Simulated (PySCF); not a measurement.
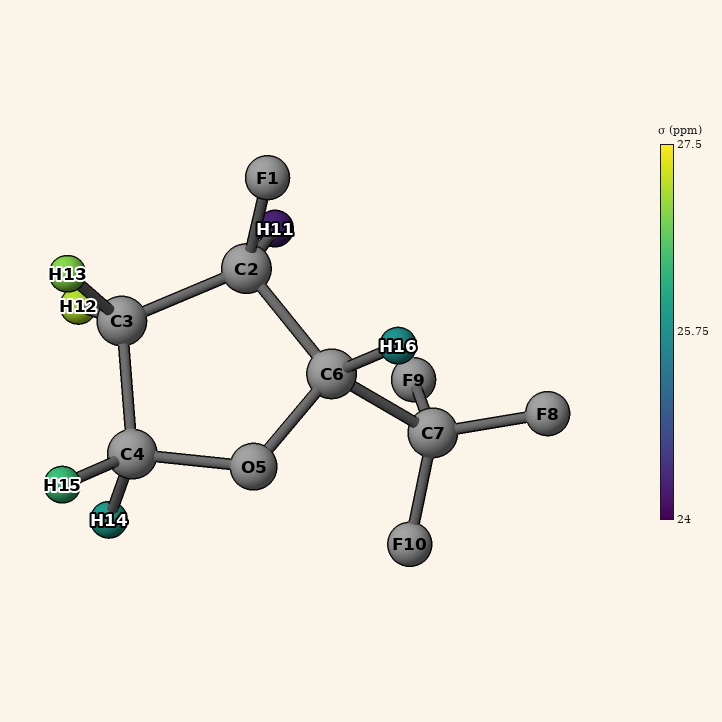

Atoms are coloured by their isotropic NMR shieldings (H only, the others grey). Geometry: a frame of a GFN2-xTB molecular-dynamics simulation, not a minimum. Properties computed with GIAO PBE0/pcSseg-1 NMR shielding, non-relativistic, gas phase (PySCF 2.14.0).

List the isotropic NMR shieldings of the H atoms.

```json
{"atom": "H11", "σ (ppm)": "24.33"}
{"atom": "H12", "σ (ppm)": "27.08"}
{"atom": "H13", "σ (ppm)": "26.85"}
{"atom": "H14", "σ (ppm)": "25.90"}
{"atom": "H15", "σ (ppm)": "26.39"}
{"atom": "H16", "σ (ppm)": "25.76"}
```

Timing: the PBE0/pcSseg-1 NMR shielding run behind this (16 atoms in its input) took 69 s (wall time) on one thread (processor not recorded).
